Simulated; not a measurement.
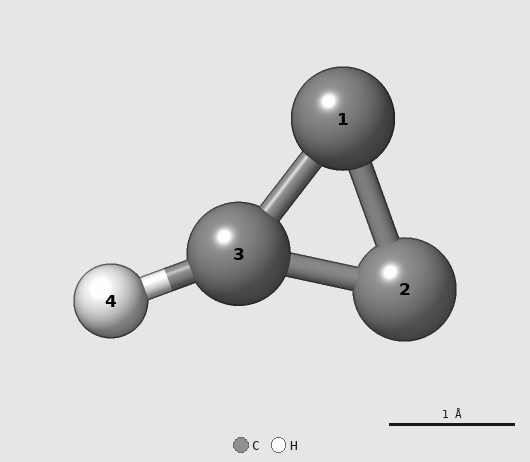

Numbered structure. State: charge −1, singlet. The computed structure is the end point of a PBE0-D4/def2-TZVPD optimisation. No frequency run is at hand to confirm it as a minimum.

Give the bond lengths.

```
 bond  length (Å)
C1–C2       1.478
C1–C3       1.370
C2–C3       1.370
C3–H4       1.090
```

Time and hardware: a run of the PBE0-D4/def2-TZVPD relaxation behind this (4 atoms in its input) took 6.5 s on 2 threads of Arm Neoverse V2. The host was shared, and the program was a development build.
